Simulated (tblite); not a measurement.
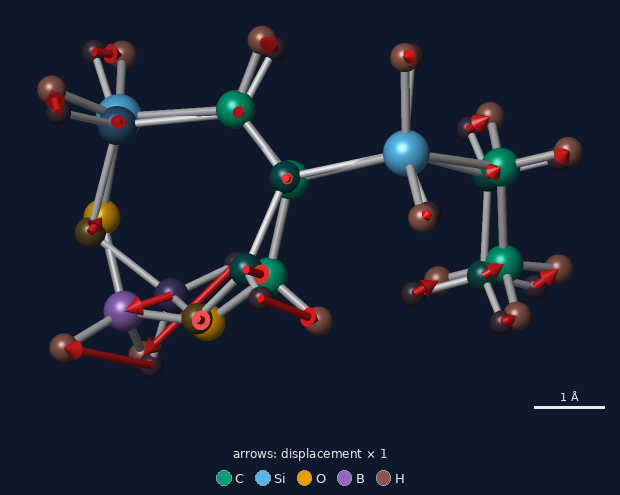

This is a relaxation of C5H13BO2Si2. The starting structure is drawn faded, the final one solid; red arrows show the displacements, at their true length. The two geometries are superimposed by the best rigid fit.

The picture is a ball-and-stick view, seen at a tilt.

All numbers below come from tblite 0.8.0, GFN2-xTB geometry optimisation, gas phase. 

> Atoms of which element are displaced furthest, and by how much?

Hydrogen: up to 1.89 Å, against 0.74 Å for boron.

> What did the optimiser do to the structure, and how much energy did it gain?

Over 208 geometry steps the energy falls by 1.029 eV. The largest moves after the best rigid fit, 1.89 Å, are those of H atoms. Largest moves by element: H 1.89 Å, B 0.74 Å, C 0.69 Å, O 0.41 Å, Si 0.25 Å. Some distances before and after: O–Si 1.737 → 1.577 Å, C–Si 1.840 → 1.904 Å, C–C 1.486 → 1.439 Å, B–O 1.478 → 1.432 Å. Bond angles that change, for instance: Si–O–B 110.8° → 137.7°, B–O–C 126.9° → 141.8°, C–C–O 123.9° → 134.6°. Among other motions, torsion angles change about B–O by about 90°, B–O by about 80°, C–Si by about 30°.

Time and hardware: the GFN2-xTB geometry optimisation behind this (23 atoms in its input) took 9.5 s of wall time on one thread of Intel Xeon at 2.5 GHz, with a peak memory of 0.18 GiB. The host was shared with other jobs, which can slow a run.
